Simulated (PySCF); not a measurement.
# C2H4Ga (charge +1): geometry relaxation

System: C2H4Ga, charge +1.
Method: PBE0-D3(BJ)/def2-TZVPD geometry optimisation, gas phase (PySCF 2.14.0).

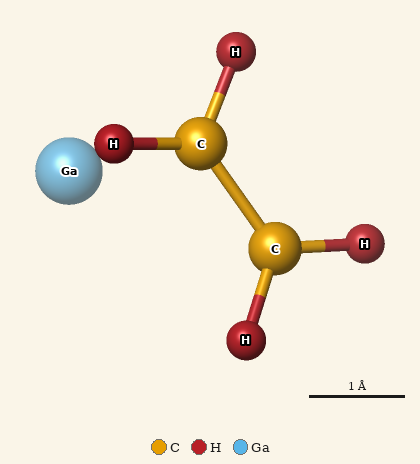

Figure 1. The input geometry (ball-and-stick view, seen at a tilt). Sticks mark near contacts.

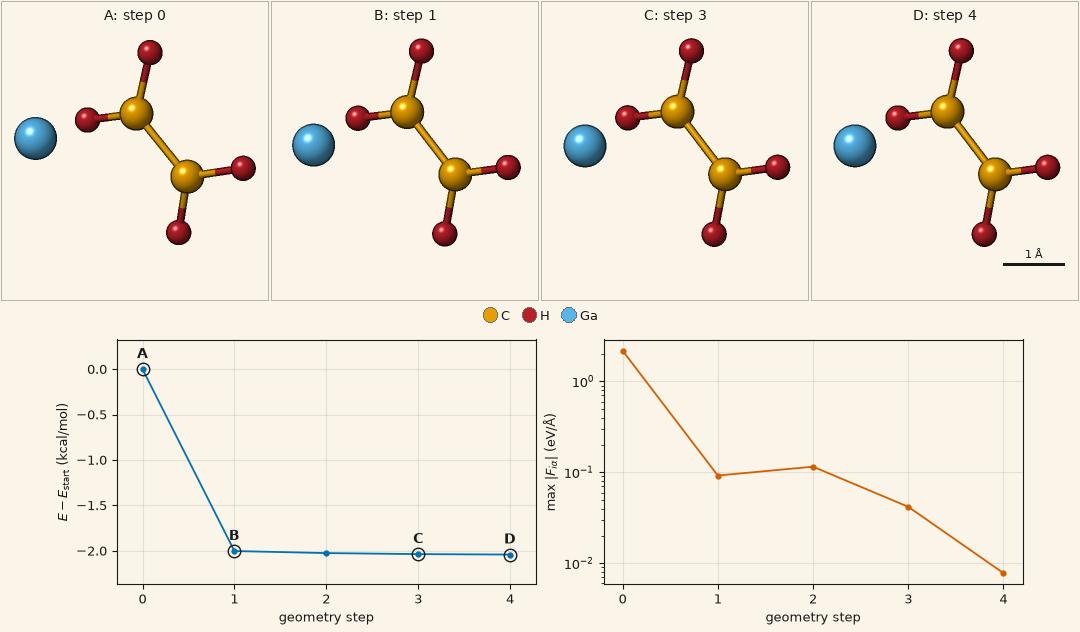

Figure 2. Frames of the relaxation (ball-and-stick view, seen at a tilt) above the curves, on which the letters mark them (steps are counted from 0).

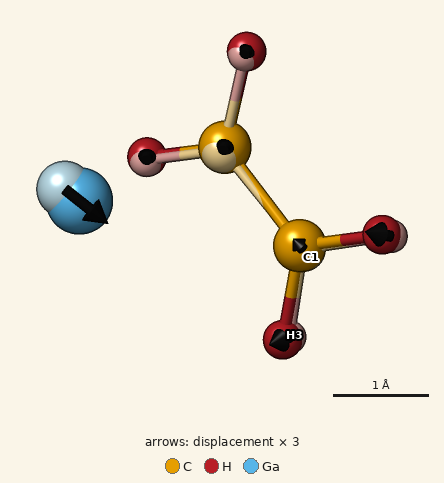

Figure 3. Start (faint) and end (solid) with the displacements as black arrows, magnified 3 times (ball-and-stick view, seen at a tilt). The two geometries are laid on each other by the best rigid fit. The largest move after the best rigid fit is that of Ga7, 0.20 Å. Largest moves by element: Ga 0.20 Å, H 0.12 Å, C 0.06 Å. Among the contacts that change: C1–H3 1.039 → 1.086 Å, C1–H4 1.109 → 1.086 Å, C1–C2 1.359 → 1.338 Å, C2–H6 1.080 → 1.088 Å. The energy falls by 2.04 kcal/mol in 4 geometry steps. The largest force component goes from 2.2 to 0.0078 eV/Å. (Atoms are counted from 1 in the order of the input.)

The input that produced these results follows, with the program's output.

**Input**
```
{"job": {"xc": "PBE0", "basis": "def2-TZVPD", "d3": "d3bj", "grid": 3, "kind": "geom", "shake": 0.01}, "charge": 1, "multiplicity": 1, "parts": [{"atoms": "0-5", "charge": 0, "multiplicity": 1}, {"atoms": "6-6", "charge": 1, "multiplicity": 1}]}
C      0.632593    -0.012817     0.092478
C     -0.713786    -0.103582    -0.072430
H      1.253190    -0.833486    -0.055161
H      1.119615     0.965261     0.284884
H     -1.353742     0.772592    -0.084373
H     -1.157680    -1.027321    -0.411792
Ga    -1.350946    -0.643412     2.506013
```

The first line tells a small driver script what to run in PySCF; the rest is the geometry in Å.

Launched with:
```bash
OMP_NUM_THREADS=1 python <driver script> task.json out
```

**What the program printed**
```
step   0  E = -2002.87284359  max force = 0.042342
step   1  E = -2002.87603477  max force = 0.001792
step   2  E = -2002.87607069  max force = 0.002242
step   3  E = -2002.87608895  max force = 0.000813
step   4  E = -2002.87609661  max force = 0.000152
optimisation converged
```

**Trajectory as extended XYZ (Å, eV, eV/Å), 5 frames, from step=0 to step=4**
```
7
Properties=species:S:1:pos:R:3:forces:R:3 step=0 energy=-54500.94610
C     0.6326   -0.0128    0.0925   -1.9121   2.1773   0.0381
C    -0.7138   -0.1036   -0.0724    1.2314   0.1491   0.1702
H     1.2532   -0.8335   -0.0552    1.0698  -1.4725  -0.1082
H     1.1196    0.9653    0.2849   -0.3632  -0.7200  -0.0110
H    -1.3537    0.7726   -0.0844    0.0119   0.1307   0.1110
H    -1.1577   -1.0273   -0.4118   -0.1350  -0.3066  -0.0306
Ga   -1.3510   -0.6434    2.5060    0.0972   0.0420  -0.1695
7
Properties=species:S:1:pos:R:3:forces:R:3 step=1 energy=-54501.03293
C     0.5818   -0.0036    0.1076   -0.0544  -0.0746  -0.0900
C    -0.7339   -0.0961   -0.1134   -0.0362   0.0634  -0.0503
H     1.2294   -0.8657    0.0038    0.0699  -0.0699   0.0382
H     1.0574    0.9399    0.3437    0.0230   0.0922   0.0589
H    -1.3671    0.7893   -0.1145   -0.0184  -0.0196   0.0348
H    -1.1874   -1.0256   -0.4529    0.0048   0.0019   0.0376
Ga   -1.1509   -0.6209    2.4854    0.0113   0.0067  -0.0291
7
Properties=species:S:1:pos:R:3:forces:R:3 step=2 energy=-54501.03391
C     0.5800   -0.0091    0.1025   -0.0090   0.1153   0.0528
C    -0.7364   -0.0907   -0.1224    0.0050  -0.1011  -0.0224
H     1.2362   -0.8696    0.0172   -0.0402  -0.0296  -0.0209
H     1.0512    0.9362    0.3547    0.0089   0.0030  -0.0052
H    -1.3769    0.7891   -0.1146    0.0445   0.0172   0.0089
H    -1.1917   -1.0218   -0.4538   -0.0155  -0.0067  -0.0013
Ga   -1.1331   -0.6169    2.4761    0.0062   0.0019  -0.0119
7
Properties=species:S:1:pos:R:3:forces:R:3 step=3 energy=-54501.03441
C     0.5784   -0.0052    0.1038    0.0183  -0.0251   0.0418
C    -0.7366   -0.0946   -0.1258    0.0049   0.0355   0.0181
H     1.2280   -0.8717    0.0204    0.0065   0.0241  -0.0108
H     1.0500    0.9404    0.3585   -0.0182  -0.0355  -0.0255
H    -1.3698    0.7902   -0.1151   -0.0209  -0.0066  -0.0143
H    -1.1942   -1.0255   -0.4549    0.0068   0.0068  -0.0065
Ga   -1.1265   -0.6165    2.4727    0.0026   0.0009  -0.0028
7
Properties=species:S:1:pos:R:3:forces:R:3 step=4 energy=-54501.03461
C     0.5787   -0.0059    0.1062   -0.0033  -0.0078  -0.0015
C    -0.7362   -0.0933   -0.1236   -0.0052   0.0014  -0.0001
H     1.2289   -0.8710    0.0177    0.0042   0.0011   0.0025
H     1.0513    0.9389    0.3564    0.0006   0.0036   0.0021
H    -1.3725    0.7895   -0.1161    0.0014   0.0013   0.0003
H    -1.1919   -1.0242   -0.4551   -0.0004  -0.0003   0.0000
Ga   -1.1290   -0.6167    2.4741    0.0026   0.0007  -0.0032
```

**Key numbers**

```tsv
quantity	value
outcome	converged
total energy	−2002.876097 hartree
point group	Cs
hardware	1 CPU thread, shared host
wall time	79 s
peak memory	0.63 GiB
```

Hardware: one thread of Arm Neoverse N1. The machine was shared with other jobs.
